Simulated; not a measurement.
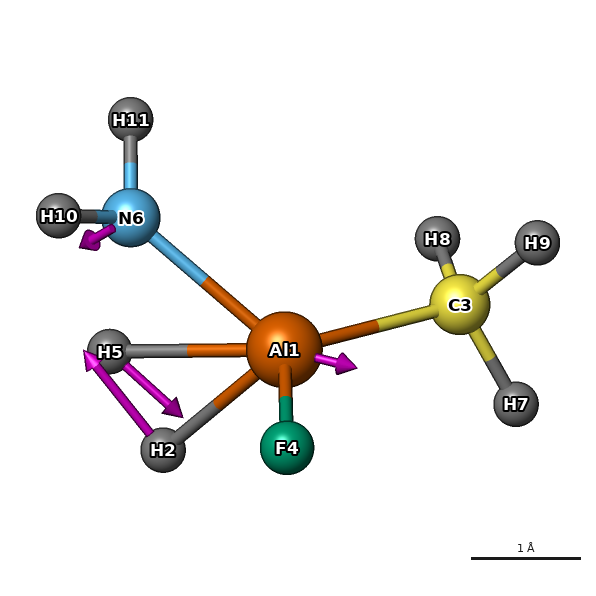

Arrows show the forces on the atoms, 1 Å of arrow for 1 eV/Å; forces under a tenth of the largest aren't drawn. Level of theory: PBE0-D4/def2-SVP.

Question: On which atom is the force largest, and how large is it?

Answer: On H2: 1.00 eV/Å.

List the force components in the frame of the picture (x right, y up, z towards the viewer), in eV/Å.

| atom | Fx | Fy | Fz |
| --- | --- | --- | --- |
| Al1 | 0.39 | −0.10 | 0.15 |
| H2 | −0.62 | 0.78 | 0.12 |
| C3 | 0.03 | 0.01 | −0.02 |
| F4 | 0.00 | 0.00 | −0.02 |
| H5 | 0.54 | −0.49 | 0.04 |
| N6 | −0.31 | −0.18 | −0.29 |
| H7 | −0.02 | 0.03 | 0.01 |
| H8 | 0.01 | −0.03 | 0.03 |
| H9 | −0.03 | −0.02 | −0.03 |
| H10 | 0.00 | 0.00 | −0.01 |
| H11 | 0.00 | 0.00 | 0.01 |

Time and hardware: the PBE0-D4/def2-SVP run behind this (11 atoms in its input) took 55 s (wall time) on 4 threads of Intel Xeon at 2.7 GHz. The host was shared with other jobs. The program was a development build.
